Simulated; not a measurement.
# K3W2: one candidate structure

Where does K3W2 go from the start given, random cell with space group R-3m (No. 166)?

Program: an electronic-structure code. Level of theory: DFT PBE, scalar-relativistic, plane waves, PAW. These are calculated values, not measurements.

## (1) The system as given

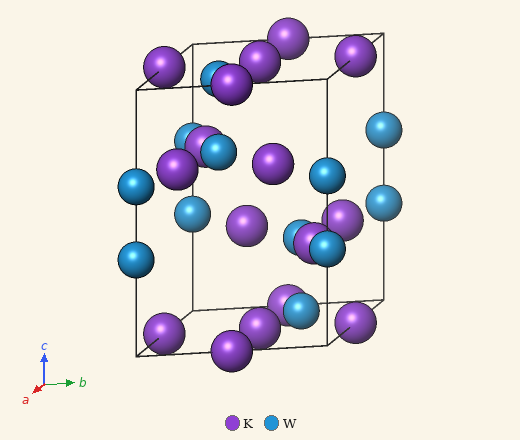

Start, viewed slightly off an axis; potassium purple, tungsten blue. Atoms on the faces are drawn again on the opposite ones. The cell drawn here is the conventional one.

Structure file:

```cif
data_structure
_symmetry_space_group_name_H-M 'R-3m:H'
_symmetry_Int_Tables_number 166
_cell_length_a 8.8844
_cell_length_b 8.8844
_cell_length_c 12.4210
_cell_angle_alpha 90.000
_cell_angle_beta 90.000
_cell_angle_gamma 120.000
_cell_volume 849.07
loop_
_atom_site_label
_atom_site_type_symbol
_atom_site_symmetry_multiplicity
_atom_site_Wyckoff_symbol
_atom_site_fract_x
_atom_site_fract_y
_atom_site_fract_z
_atom_site_occupancy
K1 K 9 e 0.16667 0.33333 0.33333 1
W1 W 6 c 0.33333 0.66667 0.02947 1
```

This is candidate A: random cell with space group R-3m (No. 166).

## (2) Rough relaxation on the coarse mesh (candidate A)

Contents of input.yaml:

```yaml
crystal:
  lattice:
    - [4.4421914645, 2.5647004378, 4.140335774]
    - [-4.4421914645, 2.5647004378, 4.140335774]
    - [0.0, -5.1294008756, 4.140335774]
  atoms:
    - { symbol: K, position: [0.5, 0.5, 0.0] }
    - { symbol: K, position: [0.0, 0.5, 0.5] }
    - { symbol: K, position: [0.5, 0.0, 0.5] }
    - { symbol: W, position: [0.3627993888, 0.3627993888, 0.3627993888] }
    - { symbol: W, position: [0.6372006112, 0.6372006112, 0.6372006112] }
basis:
  ecutwfc: 420
kpoints:
  mp_grid: { grid: [3, 3, 3] }
hamiltonian:
  xc: pbe
scf:
  occupations: { method: gaussian, width: 0.1 }
  lower_state_search: "off"
output:
  forces: true
  stress: true
  eigenvalues: true
relax:
  adjacent_minimum: "off"
  f_tol: 0.04
  max_steps: 70
  cell: { stress_tol: 0.4 }
```

Started as:

```sh
> dft run input.yaml --threads 1 --pin off --max-ram 2560MiB --backend cpu --events-out ev --progress --plain --runs-dir out
```

What it wrote:

```text
Warning: RAYON_NUM_THREADS=1 ignored (pool sized by the plan → 1); use --threads N
Engine: dft, x86_64-unknown-linux-gnu
Pseudopotentials: kind: paw
Pseudopotential: K, paw, valence charge 9, recommended cutoff 420 eV (normal), K.paw
Pseudopotential: W, paw, valence charge 14, recommended cutoff 420 eV (normal), W.paw
Functional definition: PBE
  parameter kappa = 0.804
  parameter beta = 0.06672455060314922
  exchange = pbe_x(kappa = kappa, mu = beta*pi^2/3)
  correlation = pbe_c(beta = beta)
Crystal: 5 atoms, lattice volume = 283.022 Å³
Basis set: ecut = 420 eV, 5509 PW (Γ), exchange–correlation on 90×90×90 points (8 copies of the dense FFT grid, shifted against one another)
Bands: 33, of which v1, the nominal top of the filled ones, is band 28 counted from 1 (27 counted from 0)
Symmetry: 12 space group operations
Space group: R-3m (ITA 166), of the structure as read, at distance tolerance 6.6e-5 Å
k-points: 6 of 27
Non-local potential: K, projectors of the file, l = 0: 3, l = 1: 2, l = 2: 2
Non-local potential: W, projectors of the file, l = 0: 3, l = 1: 2, l = 2: 2, l = 3: 1
PAW form: soft (Blöchl's): semilocal exchange-correlation on the pseudo side does not see the compensation charge
PAW one-centre angular grid: K, 110 points (default); XC on 64 Gauss nodes
PAW one-centre angular grid: W, 590 points (default); XC on 64 Gauss nodes
Initial density: superposition of atomic densities (neutral atoms: chi_scale 0, normalization atom), corrected by the library's trained network
Initial wavefunctions: pseudopotential atomic-orbital guess
Functional: x = pbe(κ = 0.804, μ = 0.2195149727645171), c = pbe(β = 0.06672455060314922)
SCF iter   1: F=—  HF=-25364.067799 eV  |F-HF|=—  |Δ(HF+E_count)|=         —  Δρ=1.01e-2  dr2=6.00e-1  ethr=1.77e-3  ⟨swp⟩=6.2  Hψ=768  notcnv=0
preconditioner: auto → LDOS  [metal: Δε(μ)=0.068 eV  Ē_g=8.938 eV  σ=0.100 eV  W_gap=0.36  n_scr=44 (ndim 8)  ℏωp=12.7 eV  f_vac=0.373  D(μ)=13.37/eV (n_scr^D=110)  β→1.0]
SCF iter   2: F=—  HF=-25363.985084 eV  |F-HF|=—  |Δ(HF+E_count)|=   8.27e-2  Δρ=6.29e-3  dr2=1.69e-1  ethr=1.09e-3  ⟨swp⟩=2.3  Hψ=324  notcnv=0
SCF iter   3: F=—  HF=-25363.986266 eV  |F-HF|=—  |Δ(HF+E_count)|=   1.18e-3  Δρ=5.19e-3  dr2=1.20e-1  ethr=3.08e-4  ⟨swp⟩=2.0  Hψ=354  notcnv=0
SCF iter   4: F=—  HF=-25363.966701 eV  |F-HF|=—  |Δ(HF+E_count)|=   1.96e-2  Δρ=1.54e-3  dr2=1.16e-2  ethr=2.19e-4  ⟨swp⟩=2.0  Hψ=271  notcnv=0
SCF iter   5: F=—  HF=-25363.969456 eV  |F-HF|=—  |Δ(HF+E_count)|=   2.75e-3  Δρ=4.39e-4  dr2=1.14e-3  ethr=2.11e-5  ⟨swp⟩=2.0  Hψ=260  notcnv=0
SCF iter   6: F=—  HF=-25363.969756 eV  |F-HF|=—  |Δ(HF+E_count)|=   3.00e-4  Δρ=1.86e-4  dr2=1.12e-4  ethr=2.07e-6  ⟨swp⟩=2.2  Hψ=272  notcnv=0
SCF iter   7: F=—  HF=-25363.969778 eV  |F-HF|=—  |Δ(HF+E_count)|=   2.26e-5  Δρ=4.64e-5  dr2=9.38e-6  ethr=2.04e-7  ⟨swp⟩=2.0  Hψ=353  notcnv=0
SCF iter   8: F=—  HF=-25363.969727 eV  |F-HF|=—  |Δ(HF+E_count)|=   5.14e-5  Δρ=1.45e-5  dr2=1.13e-6  ethr=1.70e-8  ⟨swp⟩=2.0  Hψ=355  notcnv=0
SCF iter   9: F=-25363.969727 eV  HF=-25363.969727 eV  |F-HF|=5.50e-8  |Δ(HF+E_count)|=   4.23e-7  Δρ=4.32e-6  dr2=9.23e-8  ethr=1.82e-10  ⟨swp⟩=3.3  Hψ=873  notcnv=0
SCF 1 converged in 9 iterations: F = -25363.969727 eV  dr2 = 9.23e-8
relax step   1: F+E_penalty+E_count = -25363.96972741 eV  Δ(F+E_penalty+E_count) = +0.000e0 eV  max|allowed force component| = 3.365e0 eV/Å  Δτ_max = 0.0000 Å  P = +1.850 GPa  Ω = 283.022 Å³  (9 SCF iters, dr2 threshold 1.00e-7 eV, accepted)
[... from here on, the SCF cycles and remarks between the steps are left out ...]
relax step   2: F+E_penalty+E_count = -25366.12252296 eV  Δ(F+E_penalty+E_count) = -2.153e0 eV  max|allowed force component| = 5.371e0 eV/Å  Δτ_max = 0.1987 Å  P = +1.090 GPa  Ω = 285.513 Å³  energy of the carried Pulay correction = -8.167e-5 eV  (8 SCF iters, dr2 threshold 5.00e-7 eV, accepted)
relax step   3: F+E_penalty+E_count = -25368.88620680 eV  Δ(F+E_penalty+E_count) = -2.764e0 eV  max|allowed force component| = 6.700e0 eV/Å  Δτ_max = 0.1980 Å  P = +1.177 GPa  Ω = 286.071 Å³  energy of the carried Pulay correction = -9.989e-5 eV  (9 SCF iters, dr2 threshold 5.00e-7 eV, accepted)
relax step   4: F+E_penalty+E_count = -25371.13333269 eV  Δ(F+E_penalty+E_count) = -2.247e0 eV  max|allowed force component| = 2.363e0 eV/Å  Δτ_max = 0.1950 Å  P = +3.335 GPa  Ω = 287.041 Å³  energy of the carried Pulay correction = -1.314e-4 eV  (9 SCF iters, dr2 threshold 5.00e-7 eV, accepted)
relax step   5: F+E_penalty+E_count = -25371.72868756 eV  Δ(F+E_penalty+E_count) = -5.954e-1 eV  max|allowed force component| = 6.573e0 eV/Å  Δτ_max = 0.1247 Å  P = +5.154 GPa  Ω = 321.151 Å³  energy of the carried Pulay correction = -1.177e-3 eV  (9 SCF iters, dr2 threshold 5.00e-7 eV, accepted)
relax step   6: F+E_penalty+E_count = -25372.42698733 eV  Δ(F+E_penalty+E_count) = -6.983e-1 eV  max|allowed force component| = 3.961e0 eV/Å  Δτ_max = 0.1103 Å  P = +0.447 GPa  Ω = 358.400 Å³  energy of the carried Pulay correction = -2.193e-3 eV  (9 SCF iters, dr2 threshold 5.00e-7 eV, accepted)
relax step   7: F+E_penalty+E_count = -25373.07619551 eV  Δ(F+E_penalty+E_count) = -6.492e-1 eV  max|allowed force component| = 9.119e-1 eV/Å  Δτ_max = 0.0568 Å  P = +0.604 GPa  Ω = 391.396 Å³  energy of the carried Pulay correction = -3.000e-3 eV  (8 SCF iters, dr2 threshold 5.00e-7 eV, accepted)
relax step   8: F+E_penalty+E_count = -25373.24954846 eV  Δ(F+E_penalty+E_count) = -1.734e-1 eV  max|allowed force component| = 2.739e-1 eV/Å  Δτ_max = 0.0489 Å  P = +0.127 GPa  Ω = 401.301 Å³  energy of the carried Pulay correction = -3.228e-3 eV  (8 SCF iters, dr2 threshold 5.00e-7 eV, accepted)
relax step   9: F+E_penalty+E_count = -25373.29100113 eV  Δ(F+E_penalty+E_count) = -4.145e-2 eV  max|allowed force component| = 4.592e-1 eV/Å  Δτ_max = 0.0511 Å  P = -0.103 GPa  Ω = 398.333 Å³  energy of the carried Pulay correction = -3.161e-3 eV  (7 SCF iters, dr2 threshold 5.00e-7 eV, accepted)
relax step  10: F+E_penalty+E_count = -25373.30466484 eV  Δ(F+E_penalty+E_count) = -1.366e-2 eV  max|allowed force component| = 5.296e-1 eV/Å  Δτ_max = 0.0336 Å  P = -0.158 GPa  Ω = 390.959 Å³  energy of the carried Pulay correction = -2.990e-3 eV  (6 SCF iters, dr2 threshold 5.00e-7 eV, accepted)
relax step  11: F+E_penalty+E_count = -25373.33974729 eV  Δ(F+E_penalty+E_count) = -3.508e-2 eV  max|allowed force component| = 6.274e-1 eV/Å  Δτ_max = 0.0695 Å  P = -0.066 GPa  Ω = 370.852 Å³  energy of the carried Pulay correction = -2.507e-3 eV  (7 SCF iters, dr2 threshold 5.00e-7 eV, accepted)
relax step  12: F+E_penalty+E_count = -25373.37602165 eV  Δ(F+E_penalty+E_count) = -3.627e-2 eV  max|allowed force component| = 6.600e-1 eV/Å  Δτ_max = 0.0789 Å  P = +0.104 GPa  Ω = 348.579 Å³  energy of the carried Pulay correction = -1.936e-3 eV  (7 SCF iters, dr2 threshold 5.00e-7 eV, accepted)
relax step  13: F+E_penalty+E_count = -25373.40857284 eV  Δ(F+E_penalty+E_count) = -3.255e-2 eV  max|allowed force component| = 7.024e-1 eV/Å  Δτ_max = 0.1145 Å  P = -0.436 GPa  Ω = 330.928 Å³  energy of the carried Pulay correction = -1.455e-3 eV  (7 SCF iters, dr2 threshold 5.00e-7 eV, accepted)
relax step  14: F+E_penalty+E_count = -25373.38112177 eV  Δ(F+E_penalty+E_count) = +2.745e-2 eV  max|allowed force component| = 2.590e0 eV/Å  Δτ_max = 0.0492 Å  P = +0.791 GPa  Ω = 309.364 Å³  energy of the carried Pulay correction = -8.292e-4 eV  (6 SCF iters, dr2 threshold 5.00e-7 eV, rejected (line search))
relax step  15: F+E_penalty+E_count = -25373.43442488 eV  Δ(F+E_penalty+E_count) = -2.585e-2 eV  max|allowed force component| = 4.325e-2 eV/Å  Δτ_max = 0.0363 Å  P = -0.136 GPa  Ω = 319.954 Å³  energy of the carried Pulay correction = -1.142e-3 eV  (8 SCF iters, accepted)
relax step  16: F+E_penalty+E_count = -25373.45313544 eV  Δ(F+E_penalty+E_count) = -1.871e-2 eV  max|allowed force component| = 3.179e-1 eV/Å  Δτ_max = 0.0471 Å  P = +0.025 GPa  Ω = 309.415 Å³  energy of the carried Pulay correction = -8.308e-4 eV  (6 SCF iters, dr2 threshold 1.17e-7 eV, accepted)
relax step  17: F+E_penalty+E_count = -25373.48298038 eV  Δ(F+E_penalty+E_count) = -2.984e-2 eV  max|allowed force component| = 6.873e-1 eV/Å  Δτ_max = 0.0837 Å  P = +0.164 GPa  Ω = 293.779 Å³  energy of the carried Pulay correction = -3.478e-4 eV  (6 SCF iters, dr2 threshold 5.00e-7 eV, accepted)
relax step  18: F+E_penalty+E_count = -25373.52704313 eV  Δ(F+E_penalty+E_count) = -4.406e-2 eV  max|allowed force component| = 1.290e0 eV/Å  Δτ_max = 0.1210 Å  P = +0.349 GPa  Ω = 273.568 Å³  energy of the carried Pulay correction = +3.168e-4 eV  (7 SCF iters, dr2 threshold 5.00e-7 eV, accepted)
relax step  19: F+E_penalty+E_count = -25373.58342373 eV  Δ(F+E_penalty+E_count) = -5.638e-2 eV  max|allowed force component| = 2.221e0 eV/Å  Δτ_max = 0.1419 Å  P = +0.707 GPa  Ω = 252.791 Å³  energy of the carried Pulay correction = +1.052e-3 eV  (6 SCF iters, dr2 threshold 5.00e-7 eV, accepted)
relax step  20: F+E_penalty+E_count = -25373.76048077 eV  Δ(F+E_penalty+E_count) = -1.771e-1 eV  max|allowed force component| = 9.261e-1 eV/Å  Δτ_max = 0.2000 Å  P = +0.161 GPa  Ω = 232.579 Å³  energy of the carried Pulay correction = +1.825e-3 eV  (8 SCF iters, dr2 threshold 5.00e-7 eV, accepted)
relax step  21: F+E_penalty+E_count = -25374.02382475 eV  Δ(F+E_penalty+E_count) = -2.633e-1 eV  max|allowed force component| = 2.435e0 eV/Å  Δτ_max = 0.1927 Å  P = +0.968 GPa  Ω = 210.667 Å³  energy of the carried Pulay correction = +2.734e-3 eV  (7 SCF iters, dr2 threshold 5.00e-7 eV, accepted)
relax step  22: F+E_penalty+E_count = -25374.27083840 eV  Δ(F+E_penalty+E_count) = -2.470e-1 eV  max|allowed force component| = 5.121e0 eV/Å  Δτ_max = 0.1939 Å  P = +2.826 GPa  Ω = 191.181 Å³  energy of the carried Pulay correction = +3.614e-3 eV  (6 SCF iters, dr2 threshold 5.00e-7 eV, accepted)
relax step  23: F+E_penalty+E_count = -25374.40463338 eV  Δ(F+E_penalty+E_count) = -1.338e-1 eV  max|allowed force component| = 1.422e0 eV/Å  Δτ_max = 0.1990 Å  P = -2.339 GPa  Ω = 197.317 Å³  energy of the carried Pulay correction = +3.329e-3 eV  (6 SCF iters, dr2 threshold 5.00e-7 eV, accepted)
relax step  24: F+E_penalty+E_count = -25374.94410484 eV  Δ(F+E_penalty+E_count) = -5.395e-1 eV  max|allowed force component| = 1.457e0 eV/Å  Δτ_max = 0.1952 Å  P = +1.359 GPa  Ω = 177.884 Å³  energy of the carried Pulay correction = +4.256e-3 eV  (7 SCF iters, dr2 threshold 5.00e-7 eV, accepted)
relax step  25: F+E_penalty+E_count = -25374.96043078 eV  Δ(F+E_penalty+E_count) = -1.633e-2 eV  max|allowed force component| = 3.522e-1 eV/Å  Δτ_max = 0.1918 Å  P = +2.473 GPa  Ω = 172.858 Å³  energy of the carried Pulay correction = +4.508e-3 eV  (6 SCF iters, dr2 threshold 5.00e-7 eV, accepted)
relax step  26: F+E_penalty+E_count = -25375.03442532 eV  Δ(F+E_penalty+E_count) = -7.399e-2 eV  max|allowed force component| = 2.595e-3 eV/Å  Δτ_max = 0.0062 Å  P = +0.063 GPa  Ω = 178.390 Å³  energy of the carried Pulay correction = +4.231e-3 eV  (6 SCF iters, dr2 threshold 5.00e-7 eV, accepted)
relax step  27: F+E_penalty+E_count = -25375.33554398 eV  Δ(F+E_penalty+E_count) = -3.011e-1 eV  max|allowed force component| = 1.067e-2 eV/Å  Δτ_max = 0.0000 Å  P = +2.222 GPa  Ω = 178.390 Å³  stress off target by 3.48e0 GPa  SCF on the basis re-selected at this cell (its energy is not comparable with the rows above)  (8 SCF iters)
relax step  28: F+E_penalty+E_count = -25375.43491610 eV  Δ(F+E_penalty+E_count) = -9.937e-2 eV  max|allowed force component| = 6.956e-2 eV/Å  Δτ_max = 0.0086 Å  P = +1.560 GPa  Ω = 183.667 Å³  energy of the carried Pulay correction = -3.705e-4 eV  (5 SCF iters, dr2 threshold 5.00e-7 eV, accepted)
relax step  29: F+E_penalty+E_count = -25375.56983399 eV  Δ(F+E_penalty+E_count) = -1.349e-1 eV  max|allowed force component| = 7.276e-2 eV/Å  Δτ_max = 0.0032 Å  P = +0.445 GPa  Ω = 197.024 Å³  energy of the carried Pulay correction = -1.268e-3 eV  (6 SCF iters, dr2 threshold 5.00e-7 eV, accepted)
relax step  30: F+E_penalty+E_count = -25375.58252336 eV  Δ(F+E_penalty+E_count) = -1.269e-2 eV  max|allowed force component| = 2.672e-2 eV/Å  Δτ_max = 0.0129 Å  P = +0.089 GPa  Ω = 202.293 Å³  energy of the carried Pulay correction = -1.604e-3 eV  (6 SCF iters, dr2 threshold 5.00e-7 eV, accepted)
relax step  31: F+E_penalty+E_count = -25375.58414794 eV  Δ(F+E_penalty+E_count) = -1.625e-3 eV  max|allowed force component| = 2.712e-2 eV/Å  Δτ_max = 0.0000 Å  P = +0.089 GPa  Ω = 202.293 Å³  stress off target by 1.13e-1 GPa  SCF on the basis re-selected at this cell (its energy is not comparable with the rows above)  (5 SCF iters)
basis re-selected at this cell: Δ(F+E_penalty+E_count) = -1.625e-3 eV, ΔP = -0.000 GPa vs the last step (what re-selecting the basis moved, of the pressure what is left beyond the Pulay correction that the steps carried, after the strain that the cell walked since its last selection, with what the two solves' SCF thresholds leave and, on support functions, any second-order correction that the steps lacked; it is no measure of the basis error at this ecutwfc). The dense FFT grid was sized anew with the basis: this SCF ran on 50×50×50 points, the steps before it on 48×48×48, so part of this shift can come from that change (see relax.cell in the input reference). This SCF's stress stands 1.13e-1 GPa from its target on what of the cell is left free (relax.cell.stress_tol is 4.00e-1 GPa) and its largest allowed force component is 2.71e-2 eV/Å (relax.f_tol is 4.00e-2 eV/Å): within both
SCF converged after 5 iterations
Free energy (F): -25375.584148 eV
Harris-Foulkes:  -25375.584148 eV  (|F-HF|=1.02e-10)
Internal energy: -25375.578170 eV  (E = F + TS)
E sigma→0 (E₀):  -25375.581159 eV
Entropy (-TS):   -0.005978 eV (-1.196 meV/atom)
Fermi energy:    5.156356 eV
--- Per-component energies (eV) ---
  E_band       = -934.408395
  E_kinetic    = 1651.623845
  E_local      = -5547.277787  (includes V_loc(G=0)·N_el)
  E_nonlocal   = 49.989651
  E_hartree    = 2104.578343
  E_xc         = -929.708465
  E_vxc        = -959.623036  (∫ρ·V_xc dr)
  E_paw        = -19472.373562  (= ΣΔE_a)
  E_vpaw       = -338.277455  (= ΣTr[D̂ρ^β])
  E_aug_tail   = -0.000126  (compensation charges beyond the density's cutoff)
  E_ewald      = -3232.410069
  E_smearing   = -0.005978  (= −TS)
  E_closure    = 0.000000  (closes the sum)
  Σ components = -25375.584148   (vs F -25375.584148, Δ=0.00e0)
--- Forces (eV/Å), atoms counted from 1 ---
  atom   1  K      0.00000000     0.00000000     0.00000000
  atom   2  K     -0.00000000    -0.00000000     0.00000000
  atom   3  K      0.00000000    -0.00000000     0.00000000
  atom   4  W      0.00000000    -0.00000000     0.02712078
  atom   5  W     -0.00000000     0.00000000    -0.02712078
  max |Σ_I F_I| component: 3.47e-18 eV/Å
--- Stress (GPa, compression-positive) ---
        0.112809      -0.000000       0.000000
        0.000000       0.112809       0.000000
        0.000000       0.000000       0.041503
  P = ⅓ Tr σ = 0.0890 GPa (0.890 kbar)
--- Band table (eV; the first three rows and the last of 6) ---
  k-point 0: bands = ["-68.3976", "-68.0467", "-34.0546", "-32.7246", "-32.7246", "-32.3200", "-32.3200", "-30.9083", "-25.9493", "-25.9218", "-25.9218", "-9.7045", "-9.5394", "-9.5394", "-9.3988", "-9.3969", "-9.3969", "-9.3473", "-9.3473", "-9.2649", "0.2005", "2.2353", "2.3692", "2.3692", "4.1237", "4.1237", "5.7712", "6.3153", "6.3153", "6.8441", "6.8441", "6.8499", "7.7836"]
[... 3 lines left out ...]
--- Relaxed structure (29 steps of the walk, 28 accepted, 2 SCFs on fresh bases) ---
  F+E_penalty+E_count = -25375.58414794 eV   max|allowed force component| = 2.712e-2 eV/Å   (the final SCF, on the basis selected at the relaxed cell)
  cell:  # Å, volume = 202.2929 Å³
    - [6.107002117144378, 3.5258793162749202, 1.5657916512036194]
    - [-6.107002117144378, 3.5258793162749202, 1.5657916512036194]
    - [-6.098279487397814e-34, -7.0517586325498405, 1.5657916512036194]
  atoms:
    - { symbol: K, position: [0.5, 0.5, -5.551115123125783e-17] }
    - { symbol: K, position: [-5.551115123125783e-17, 0.5, 0.5] }
    - { symbol: K, position: [0.5, -5.551115123125783e-17, 0.5] }
    - { symbol: W, position: [0.25534000965745424, 0.25534000965745424, 0.25534000965745424] }
    - { symbol: W, position: [0.7446599903425457, 0.7446599903425457, 0.7446599903425457] }
```

It took 68 s on 1 thread of Intel Xeon 6975P-C (Granite Rapids), shared host; peak memory 0.49 GiB.

Step by step:

```csv
step,E - E(step 1) (eV/cell),largest force component (eV/Å),pressure (GPa),volume (Å³)
1,0.0000,3.3653,1.85,283.02
2,-2.1528,5.3712,1.09,285.51
3,-4.9165,6.6997,1.18,286.07
4,-7.1636,2.3632,3.33,287.04
5,-7.7590,6.5734,5.15,321.15
6,-8.4573,3.9609,0.45,358.40
7,-9.1065,0.9119,0.60,391.40
8,-9.2798,0.2739,0.13,401.30
9,-9.3213,0.4592,-0.10,398.33
10,-9.3349,0.5296,-0.16,390.96
11,-9.3700,0.6274,-0.07,370.85
12,-9.4063,0.6600,0.10,348.58
13,-9.4388,0.7024,-0.44,330.93
14,-9.4114,2.5900,0.79,309.36
15,-9.4647,0.0432,-0.14,319.95
16,-9.4834,0.3179,0.02,309.42
17,-9.5133,0.6873,0.16,293.78
18,-9.5573,1.2897,0.35,273.57
19,-9.6137,2.2205,0.71,252.79
20,-9.7908,0.9261,0.16,232.58
21,-10.0541,2.4349,0.97,210.67
22,-10.3011,5.1213,2.83,191.18
23,-10.4349,1.4219,-2.34,197.32
24,-10.9744,1.4570,1.36,177.88
25,-10.9907,0.3522,2.47,172.86
26,-11.0647,0.0026,0.06,178.39
27,-11.3658,0.0107,2.22,178.39
28,-11.4652,0.0696,1.56,183.67
29,-11.6001,0.0728,0.45,197.02
30,-11.6128,0.0267,0.09,202.29
31,-11.6144,0.0271,0.09,202.29
```

Step 1 is the start. Steps 27, 31 each repeat the geometry before them on a plane-wave basis chosen anew, so the energy can jump there without any move. Step 14 was tried and not accepted.

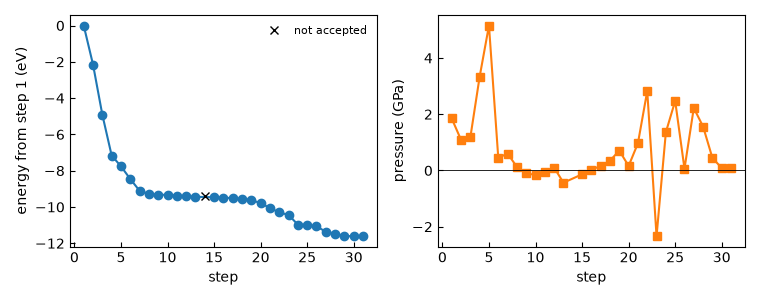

Energy and pressure along the relaxation.

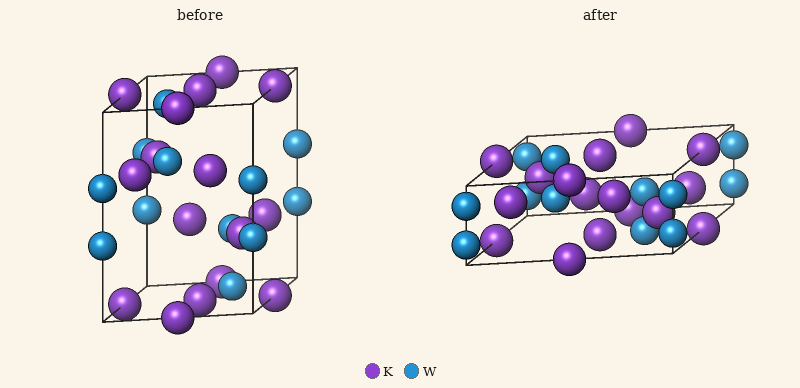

Before and after, at one scale.

Lengths and angles in the start's conventional setting:

|  | before | after | change |
| --- | --- | --- | --- |
| a (Å) | 8.884 | 12.214 | +37.5 % |
| b (Å) | 8.884 | 12.214 | +37.5 % |
| c (Å) | 12.421 | 4.697 | -62.2 % |
| volume (Å³/atom) | 56.60 | 40.46 | -28.5 % |
| shortest distance (Å) | 2.591 | 2.299 | -11.3 % |
| space group (0.01 Å) | R-3m | R-3m | same |

Forces and stress were held to the start's 12 operations: a distortion of lower symmetry was not tested.

[end of part 1 of 3]
